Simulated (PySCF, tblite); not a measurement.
# C₆H₇O₂S−: tautomers, part 2 of 4

tblite 0.8.0 and PySCF 2.14.0. Atoms count from 0. Earlier steps stand in the parts before.

## 9. Infrared spectrum with GFN2-xTB

What the job is given:

```
{"job": {"kind": "ir", "xc": "GFN2-xTB", "basis": "xTB"}, "charge": -1, "multiplicity": 1}
O     -2.100170     2.188133    -0.483881
C     -1.943632     1.084731     0.032394
O     -2.499634     0.546437     0.985236
C     -0.803250     0.167278    -0.715415
C      0.508868     0.817894    -0.568395
C      1.342783     0.085272     0.164041
S      2.982230     0.535450     0.680854
C      0.752753    -1.221713     0.599129
C     -0.633937    -1.216634    -0.071483
H     -1.136680     0.128735    -1.756368
H      0.705541     1.801018    -0.963989
H      2.902355     1.791056     0.252258
H      1.372986    -2.068286     0.282847
H      0.675537    -1.260523     1.689584
H     -1.429343    -1.347735     0.665809
H     -0.711604    -2.013226    -0.815444
```

Output:

```text
mode    cm-1     km/mol
  1      40.6      0.10
  2      51.1      4.89
  3      91.3      7.27
  4     172.8     38.99
  5     207.4      3.07
  6     266.0      3.96
  7     271.3      0.76
  8     376.3      0.17
  9     427.6      0.81
 10     450.6      5.77
 11     581.6      2.84
 12     687.5     65.48
 13     730.2    208.76
 14     756.7    128.57
 15     811.9     37.67
 16     820.4      7.57
 17     821.9     19.54
 18     856.4     14.95
 19     975.5     49.72
 20    1013.4     28.70
 21    1031.2      2.80
 22    1088.9      1.44
 23    1109.3    189.58
 24    1112.6      6.75
 25    1147.1     57.86
 26    1214.5     11.59
 27    1224.7     49.58
 28    1251.8      7.52
 29    1286.2    128.45
 30    1299.9    134.10
 31    1335.3    173.13
 32    1465.0      6.66
 33    1491.4      1.75
 34    1654.6     16.35
 35    1844.9    603.03
 36    2444.7    128.46
 37    2897.7     52.37
 38    2919.8     83.53
 39    2944.2     44.54
 40    2946.8    142.68
 41    2965.0     33.08
 42    3101.2     43.33
ZPE 300.187  H(298)-E 327.047  G(298)-E 209.378 kJ/mol  S 394.66 J/(mol K)
```

The strongest bands and the atoms that carry them (share of the mass-weighted mode):

```csv
cm⁻¹,km/mol,atoms
730,208.8,"C1 43 %, C3 11 %"
757,128.6,"C1 28 %, C8 14 %, C3 14 %"
1109,189.6,"C3 19 %, C5 19 %, H9 19 %, H13 11 %"
1300,134.1,"C7 16 %, H12 12 %, O2 12 %, O0 11 %"
1335,173.1,"O2 14 %, O0 14 %, C1 14 %, H15 12 %"
1845,603.0,"C1 70 %, O2 15 %, O0 15 %"
2445,128.5,H11 97 %
2947,142.7,H15 72 %
```

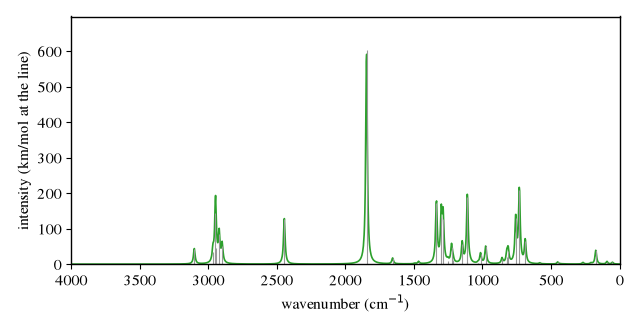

The infrared spectrum from these modes, unscaled. Lines are broadened to a width of 14 cm⁻¹ (Lorentzian).

## 10. Geometry optimisation at PBE0-D3(BJ)/ma-def2-SVP

This step treats C6H7O2S−, `O=C([O-])[C@H]1C=C(S)CC1`.

Settings changed since step 9:

```diff
@@ -1,2 +1,2 @@
-{"job": {"kind": "ir", "xc": "GFN2-xTB", "basis": "xTB"}, "charge": -1, "multiplicity": 1}
+{"job": {"xc": "PBE0", "basis": "ma-def2-SVP", "d3": "d3bj", "grid": 1, "kind": "geom"}, "charge": -1, "multiplicity": 1}
 O     -2.100170     2.188133    -0.483881
```

Output:

```text
step   0  E = -780.60111137  max force = 0.021933
step   1  E = -780.60427310  max force = 0.008213
step   2  E = -780.60455175  max force = 0.001422
step   3  E = -780.60456107  max force = 0.000503
step   4  E = -780.60456362  max force = 0.001072
step   5  E = -780.60457935  max force = 0.000867
step   6  E = -780.60460136  max force = 0.000220
step   7  E = -780.60461251  max force = 0.000474
step   8  E = -780.60461395  max force = 0.000313
optimisation converged
```

Wall time 6.7 min (1 thread of Intel Xeon at 2.50GHz, shared host); peak memory 0.84 GiB.

Along the way:

```csv
step,energy from step 0 (eV),largest force component (eV/Å)
0,0.0000,1.1278
1,-0.0860,0.4223
2,-0.0936,0.0731
3,-0.0939,0.0259
4,-0.0939,0.0551
5,-0.0944,0.0446
6,-0.0950,0.0113
7,-0.0953,0.0244
8,-0.0953,0.0161
```

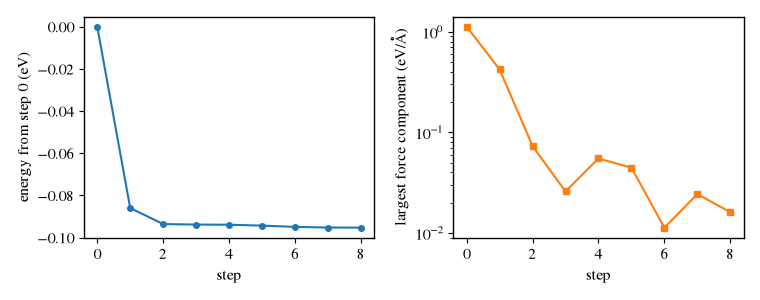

Energy and largest force along the relaxation.

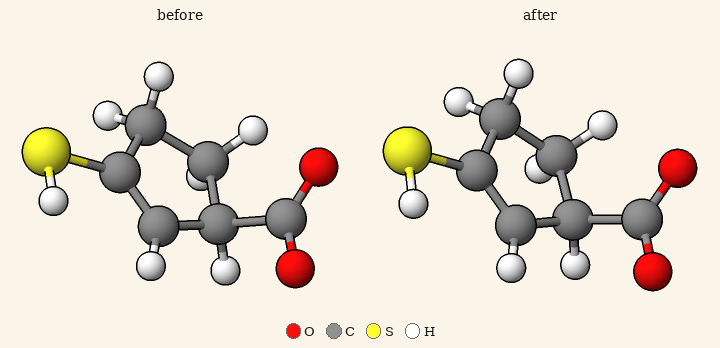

Before and after, at one scale.

Distances of close pairs at the start and the end, largest changes first:

```
  bond  before (Å)  after (Å)  change (Å)
 C1–C3       1.644      1.581      -0.063
 C3–C4       1.472      1.496      +0.024
S6–H11       1.329      1.350      +0.021
 O0–C1       1.228      1.247      +0.019
 C1–O2       1.228      1.245      +0.017
C4–H10       1.078      1.093      +0.015
C7–H13       1.094      1.105      +0.011
 C3–H9       1.094      1.105      +0.011
```

The end geometry stands in the next job.

| at the end point | value |
| --- | --- |
| point group (found at 0.08 Å tolerance) | C1 |
| rotational constants (GHz, main isotopes) | 2.787, 0.808, 0.704 |

## 11. Single point (C6H7O2S−, O=C([O-])[C@H]1C=C(S)CC1): PBE0-D3(BJ)/ma-def2-SVP

Geometry: PBE0-D3(BJ)/ma-def2-SVP.

What the job is given:

```
{"job": {"kind": "sp", "xc": "PBE0", "basis": "ma-def2-SVP", "d3": "d3bj", "grid": 2}, "charge": -1, "multiplicity": 1}
O     -2.226835     1.969925    -0.719902
C     -2.030207     0.881116    -0.144147
O     -2.641101     0.360791     0.807644
C     -0.818716     0.059231    -0.740110
C      0.451022     0.837063    -0.594443
C      1.323150     0.225254     0.219623
S      2.898640     0.795966     0.786187
C      0.799115    -1.085037     0.744196
C     -0.511287    -1.280430    -0.046866
H     -1.070879    -0.072683    -1.807687
H      0.577000     1.824244    -1.045186
H      2.824385     2.039784     0.267277
H      1.519881    -1.910824     0.598589
H      0.622483    -1.011508     1.832753
H     -1.357208    -1.534334     0.609006
H     -0.389004    -2.085549    -0.790221
```

Output:

```text
coarse grid: 14656 points
cycle   1  E = -780.2671471789  dE =  1.343e+00  |g| = 1.032e+00  |ddm| = 7.461e+00
cycle   2  E = -778.0528751133  dE =  2.214e+00  |g| = 2.620e+00  |ddm| = 7.813e+02
cycle   3  E = -780.4342621569  dE = -2.381e+00  |g| = 4.503e-01  |ddm| = 7.798e+02
cycle   4  E = -780.4921767004  dE = -5.791e-02  |g| = 1.804e-01  |ddm| = 1.987e+00
cycle   5  E = -780.4971103538  dE = -4.934e-03  |g| = 1.253e-01  |ddm| = 1.186e+00
cycle   6  E = -780.5006966656  dE = -3.586e-03  |g| = 3.225e-02  |ddm| = 3.040e-01
cycle   7  E = -780.5008721774  dE = -1.755e-04  |g| = 1.532e-02  |ddm| = 1.051e-01
cycle   8  E = -780.5009213019  dE = -4.912e-05  |g| = 3.863e-03  |ddm| = 3.784e-02
cycle   9  E = -780.5009245630  dE = -3.261e-06  |g| = 1.201e-03  |ddm| = 1.408e-02
final grid: 139016 points
cycle  10  E = -780.6046289333  dE = -2.503e-05  |g| = 1.085e-02  |ddm| = 1.547e-01
cycle  11  E = -780.6045865715  dE =  4.236e-05  |g| = 1.783e-02  |ddm| = 6.889e-02
cycle  12  E = -780.6046542794  dE = -6.771e-05  |g| = 9.577e-04  |ddm| = 4.729e-02
cycle  13  E = -780.6046544694  dE = -1.900e-07  |g| = 2.833e-04  |ddm| = 3.391e-03
cycle  14  E = -780.6046544861  dE = -1.671e-08  |g| = 1.223e-04  |ddm| = 1.337e-03
cycle  15  E = -780.6046544889  dE = -2.807e-09  |g| = 5.373e-05  |ddm| = 4.033e-04
converged SCF energy = -780.6046544889
```

Run time: 39 s. Hardware: 1 thread of Intel Xeon at 2.50GHz, shared host; peak memory 0.67 GiB.

## 12. Single point (C6H7O2S−, O=C([O-])[C@H]1C=C(S)CC1): PBE0-D3(BJ)/ma-def2-SVP in dimethylsulfoxide

Geometry: PBE0-D3(BJ)/ma-def2-SVP.

Settings changed since step 11:

```diff
@@ -1,2 +1,2 @@
-{"job": {"kind": "sp", "xc": "PBE0", "basis": "ma-def2-SVP", "d3": "d3bj", "grid": 2}, "charge": -1, "multiplicity": 1}
+{"job": {"kind": "sp", "xc": "PBE0", "basis": "ma-def2-SVP", "d3": "d3bj", "grid": 2, "solvent": "dimethylsulfoxide"}, "charge": -1, "multiplicity": 1}
 O     -2.226835     1.969925    -0.719902
```

Output:

```text
final grid: 139016 points
cycle   1  E = -780.7035049955  dE = -5.153e-03  |g| = 5.609e-02  |ddm| = 2.124e+00
cycle   2  E = -780.7031001089  dE =  4.049e-04  |g| = 7.523e-02  |ddm| = 2.763e-01
cycle   3  E = -780.7043234518  dE = -1.223e-03  |g| = 8.878e-03  |ddm| = 1.341e-01
cycle   4  E = -780.7043412175  dE = -1.777e-05  |g| = 3.045e-03  |ddm| = 3.088e-02
cycle   5  E = -780.7043438248  dE = -2.607e-06  |g| = 1.236e-03  |ddm| = 1.161e-02
cycle   6  E = -780.7043441848  dE = -3.600e-07  |g| = 4.583e-04  |ddm| = 5.191e-03
cycle   7  E = -780.7043442289  dE = -4.417e-08  |g| = 1.317e-04  |ddm| = 9.487e-04
cycle   8  E = -780.7043442328  dE = -3.866e-09  |g| = 4.301e-05  |ddm| = 3.302e-04
converged SCF energy = -780.7043442328
```

It took 38 s on 1 thread of Intel Xeon at 2.50GHz, shared host; peak memory 0.81 GiB.

## 13. Single point (C6H7O2S−, O=C([O-])[C@H]1C=C(S)CC1): PBE0-D3(BJ)/ma-def2-SVP in diethylether

Geometry: PBE0-D3(BJ)/ma-def2-SVP.

Settings changed since step 12:

```diff
@@ -1,2 +1,2 @@
-{"job": {"kind": "sp", "xc": "PBE0", "basis": "ma-def2-SVP", "d3": "d3bj", "grid": 2, "solvent": "dimethylsulfoxide"}, "charge": -1, "multiplicity": 1}
+{"job": {"kind": "sp", "xc": "PBE0", "basis": "ma-def2-SVP", "d3": "d3bj", "grid": 2, "solvent": "diethylether"}, "charge": -1, "multiplicity": 1}
 O     -2.226835     1.969925    -0.719902
```

Output:

```text
final grid: 139016 points
cycle   1  E = -780.6792089008  dE = -2.609e-03  |g| = 4.419e-02  |ddm| = 1.679e+00
cycle   2  E = -780.6788792074  dE =  3.297e-04  |g| = 6.104e-02  |ddm| = 2.256e-01
cycle   3  E = -780.6797037880  dE = -8.246e-04  |g| = 7.185e-03  |ddm| = 1.278e-01
cycle   4  E = -780.6797157334  dE = -1.195e-05  |g| = 2.171e-03  |ddm| = 2.275e-02
cycle   5  E = -780.6797169099  dE = -1.176e-06  |g| = 9.502e-04  |ddm| = 6.429e-03
cycle   6  E = -780.6797171050  dE = -1.951e-07  |g| = 3.514e-04  |ddm| = 3.108e-03
cycle   7  E = -780.6797171290  dE = -2.401e-08  |g| = 1.210e-04  |ddm| = 7.954e-04
cycle   8  E = -780.6797171320  dE = -3.009e-09  |g| = 4.185e-05  |ddm| = 2.893e-04
converged SCF energy = -780.6797171320
```

Run time: 42 s. Hardware: 1 thread of Intel Xeon at 2.50GHz, shared host; peak memory 0.81 GiB.

## 14. Optimising the geometry with GFN2-xTB

This step treats C6H7O2S−, `O=C([O-])[C@@H]1CC=C(S)C1`.

What the job is given:

```
{"job": {"kind": "relax", "xc": "GFN2-xTB", "basis": "xTB"}, "charge": -1, "multiplicity": 1}
O     -2.127600    -1.757000     0.940900
C     -2.136100    -0.615700     0.350900
O     -3.040200    -0.034200    -0.230400
C     -0.809100     0.154000     0.451600
C     -0.553700     1.088100    -0.684900
C      0.929100     1.059900    -0.844000
C      1.467900     0.040400    -0.174800
S      3.149800    -0.330800    -0.105900
C      0.425200    -0.785300     0.527900
H     -0.863500     0.722200     1.407600
H     -1.027500     0.767400    -1.638900
H     -0.907000     2.095400    -0.457600
H      1.479700     1.775800    -1.415200
H      3.060400    -1.461000     0.614600
H      0.678900    -0.975000     1.569800
H      0.258600    -1.726500     0.024500
```

Output:

```text
step      E/eV     max force
  0    -762.25347    3.159
  1    -762.34345    3.260
  2    -762.41138    0.434
  3    -762.42395    0.308
  4    -762.45008    0.435
  5    -762.45618    0.277
  6    -762.45950    0.112
  7    -762.46136    0.104
  8    -762.46274    0.091
  9    -762.46404    0.083
 10    -762.46504    0.075
 11    -762.46588    0.071
 12    -762.46649    0.053
 13    -762.46694    0.058
 14    -762.46737    0.061
 15    -762.46793    0.075
 16    -762.46866    0.084
 17    -762.46941    0.075
 18    -762.47002    0.056
 19    -762.47051    0.049
 20    -762.47098    0.055
 21    -762.47151    0.066
 22    -762.47212    0.071
 23    -762.47284    0.076
 24    -762.47369    0.082
 25    -762.47460    0.079
 26    -762.47547    0.077
 27    -762.47625    0.092
 28    -762.47705    0.099
 29    -762.47806    0.110
 30    -762.47952    0.126
 31    -762.48179    0.140
 32    -762.48519    0.159
 33    -762.48901    0.216
 34    -762.49314    0.212
 35    -762.49633    0.227
 36    -762.49794    0.259
 37    -762.50132    0.125
 38    -762.50355    0.122
 39    -762.50610    0.157
 40    -762.50857    0.159
 41    -762.51102    0.144
 42    -762.51358    0.142
 43    -762.51573    0.142
 44    -762.51810    0.116
 45    -762.51953    0.088
 46    -762.52011    0.061
 47    -762.52067    0.061
 48    -762.52111    0.059
 49    -762.52158    0.066
 50    -762.52208    0.062
 51    -762.52270    0.068
 52    -762.52341    0.059
 53    -762.52408    0.073
 54    -762.52461    0.058
 55    -762.52499    0.042
 56    -762.52525    0.043
 57    -762.52550    0.042
 58    -762.52578    0.046
 59    -762.52605    0.038
 60    -762.52630    0.037
 61    -762.52655    0.040
 62    -762.52689    0.048
 63    -762.52739    0.070
 64    -762.52817    0.090
 65    -762.52917    0.090
 66    -762.53011    0.096
 67    -762.52891    0.289
 68    -762.53143    0.066
 69    -762.53202    0.058
 70    -762.53393    0.093
 71    -762.53471    0.085
 72    -762.53608    0.053
 73    -762.53648    0.054
 74    -762.53693    0.050
 75    -762.53735    0.057
 76    -762.53789    0.068
 77    -762.53839    0.055
 78    -762.53880    0.057
 79    -762.53916    0.044
 80    -762.53950    0.042
 81    -762.53985    0.041
 82    -762.54009    0.034
 83    -762.54027    0.026
 84    -762.54040    0.026
 85    -762.54051    0.022
 86    -762.54060    0.023
 87    -762.54068    0.022
 88    -762.54076    0.019
 89    -762.54084    0.022
 90    -762.54089    0.020
 91    -762.54092    0.013
 92    -762.54093    0.009
```

Step by step: (not every step is listed)

```csv
step,energy from step 0 (eV),largest force (eV/Å)
0,0.0000,3.1588
1,-0.0900,3.2605
2,-0.1579,0.4341
3,-0.1705,0.3080
4,-0.1966,0.4352
5,-0.2027,0.2770
6,-0.2060,0.1118
7,-0.2079,0.1044
8,-0.2093,0.0912
15,-0.2145,0.0754
22,-0.2187,0.0714
29,-0.2246,0.1095
36,-0.2445,0.2585
43,-0.2623,0.1415
50,-0.2686,0.0623
57,-0.2720,0.0419
64,-0.2747,0.0900
71,-0.2812,0.0846
78,-0.2853,0.0567
85,-0.2870,0.0224
87,-0.2872,0.0223
88,-0.2873,0.0191
89,-0.2874,0.0222
90,-0.2874,0.0196
91,-0.2875,0.0129
92,-0.2875,0.0092
```

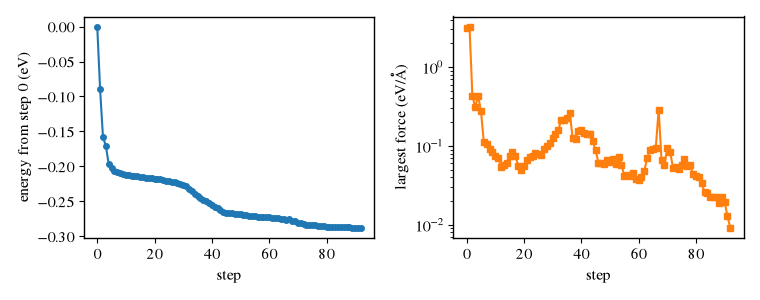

Energy and force, step by step.

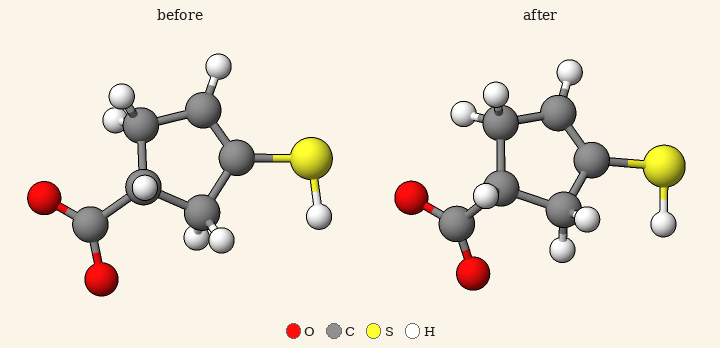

Before and after, at one scale.

Close pairs (by a distance rule), those that changed most:

```
  bond  before (Å)  after (Å)  change (Å)
 C1–C3       1.537      1.612      +0.075
 C6–S7       1.724      1.774      +0.050
 O0–C1       1.285      1.236      -0.049
 C3–C4       1.493      1.536      +0.043
 C3–C8       1.553      1.531      -0.022
 C3–H9       1.113      1.094      -0.020
C8–H15       1.080      1.098      +0.018
C4–H10       1.112      1.095      -0.017
```

The end geometry stands in the next job.

## 15. Harmonic vibrations with GFN2-xTB

What the job is given:

```
{"job": {"kind": "ir", "xc": "GFN2-xTB", "basis": "xTB"}, "charge": -1, "multiplicity": 1}
O     -1.759430    -2.013545     0.375496
C     -1.924375    -0.845575     0.007035
O     -2.802225    -0.357958    -0.710804
C     -0.844046     0.210791     0.569050
C     -0.534848     1.281460    -0.487968
C      0.847879     0.951171    -0.948169
C      1.379962    -0.007497    -0.204485
S      3.018730    -0.663896    -0.381667
C      0.478069    -0.496088     0.879324
H     -1.293361     0.645802     1.466558
H     -1.271747     1.213277    -1.295575
H     -0.575531     2.302346    -0.087569
H      1.323432     1.446725    -1.779703
H      2.745377    -1.810278     0.235715
H      0.887052    -0.258720     1.869154
H      0.309864    -1.580128     0.829838
```

Output:

```text
mode    cm-1     km/mol
  1      45.7      3.06
  2      56.8      6.55
  3     161.9     35.95
  4     170.2     11.39
  5     234.6      4.11
  6     276.6      2.36
  7     297.7     16.14
  8     403.9      3.33
  9     422.4      1.29
 10     530.5      4.31
 11     534.5      2.87
 12     670.9     16.17
 13     752.4     49.37
 14     762.8    143.62
 15     790.6     52.36
 16     814.1     38.32
 17     841.1      5.21
 18     927.6      0.96
 19     977.5      9.80
 20     988.7     27.41
 21    1016.5     17.64
 22    1070.6     12.93
 23    1102.0      2.91
 24    1103.6     30.74
 25    1130.1      0.58
 26    1203.0      5.37
 27    1218.6      5.20
 28    1236.8      6.38
 29    1278.3     45.86
 30    1300.2      3.61
 31    1320.1    320.11
 32    1464.3      5.74
 33    1472.4      3.54
 34    1684.7      9.42
 35    1799.7    546.33
 36    2432.5    104.60
 37    2874.8     72.77
 38    2875.8     39.28
 39    2901.8     74.65
 40    2928.0     41.77
 41    2934.7    107.26
 42    3086.3     64.71
ZPE 299.637  H(298)-E 325.731  G(298)-E 210.057 kJ/mol  S 387.97 J/(mol K)
```

The strongest bands and the atoms that carry them (share of the mass-weighted mode):

```csv
cm⁻¹,km/mol,atoms
763,143.6,"C1 28 %, H12 16 %, O0 13 %, O2 13 %"
1320,320.1,"C1 28 %, O0 26 %, O2 25 %"
1800,546.3,"C1 70 %, O2 15 %, O0 14 %"
2432,104.6,H13 97 %
2875,72.8,"H11 41 %, H15 22 %, H14 22 %"
2902,74.7,"H15 49 %, H14 43 %"
2935,107.3,"H9 73 %, H10 11 %"
3086,64.7,H12 92 %
```

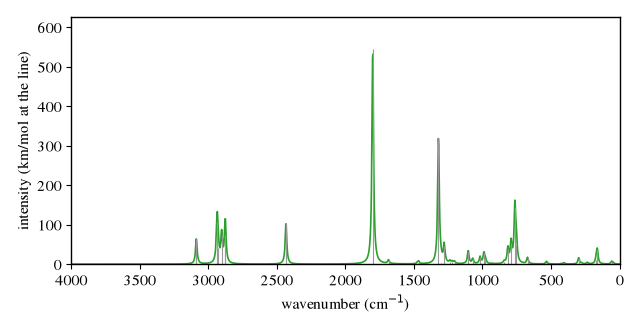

The infrared spectrum from these modes, unscaled. Lines are broadened to a width of 14 cm⁻¹ (Lorentzian).

## 16. Geometry optimisation at PBE0-D3(BJ)/ma-def2-SVP

This step treats C₆H₇O₂S−, `O=C([O-])[C@@H]1CC=C(S)C1`.

Settings changed since step 15:

```diff
@@ -1,2 +1,2 @@
-{"job": {"kind": "ir", "xc": "GFN2-xTB", "basis": "xTB"}, "charge": -1, "multiplicity": 1}
+{"job": {"xc": "PBE0", "basis": "ma-def2-SVP", "d3": "d3bj", "grid": 1, "kind": "geom"}, "charge": -1, "multiplicity": 1}
 O     -1.759430    -2.013545     0.375496
```

Output:

```text
step   0  E = -780.60299934  max force = 0.016100
step   1  E = -780.60561857  max force = 0.004710
step   2  E = -780.60581442  max force = 0.000643
step   3  E = -780.60590185  max force = 0.001368
step   4  E = -780.60592179  max force = 0.001220
step   5  E = -780.60592374  max force = 0.000359
optimisation converged
```

Wall time 4.5 min (1 thread of Intel Xeon at 2.50GHz, shared host); peak memory 0.77 GiB.

Relaxation path:

```
step  energy from step 0 (eV)  largest force component (eV/Å)
   0                   0.0000                          0.8279
   1                  -0.0713                          0.2422
   2                  -0.0766                          0.0331
   3                  -0.0790                          0.0703
   4                  -0.0795                          0.0627
   5                  -0.0796                          0.0185
```

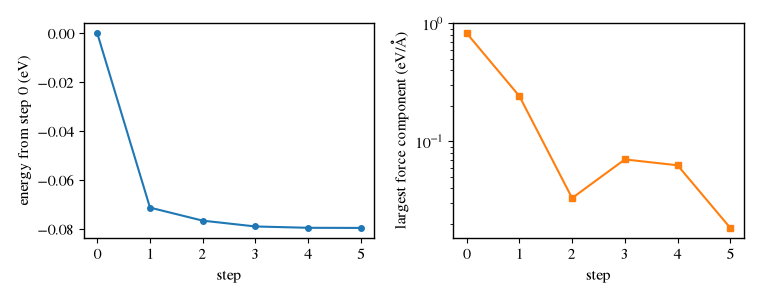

Energy and force, step by step.

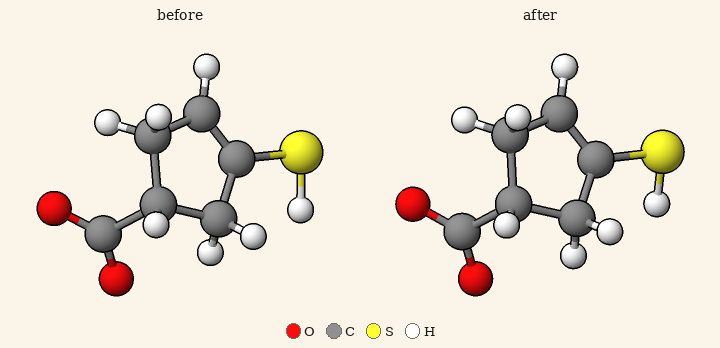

Before and after, at one scale.

Close pairs (by a distance rule), those that changed most:

```
  bond  before (Å)  after (Å)  change (Å)
 C1–C3       1.612      1.577      -0.035
S7–H13       1.330      1.352      +0.021
 C5–C6       1.325      1.342      +0.017
C5–H12       1.079      1.094      +0.015
 C1–O2       1.234      1.247      +0.013
 O0–C1       1.236      1.248      +0.013
C4–H11       1.097      1.108      +0.011
C8–H14       1.097      1.107      +0.010
```

The next job starts from the end point, and lists it.

```
                         at the end point                value
  point group (found at 0.08 Å tolerance)                   C1
rotational constants (GHz, main isotopes)  2.834, 0.832, 0.721
```

(Part 2 of 4 ends here.)
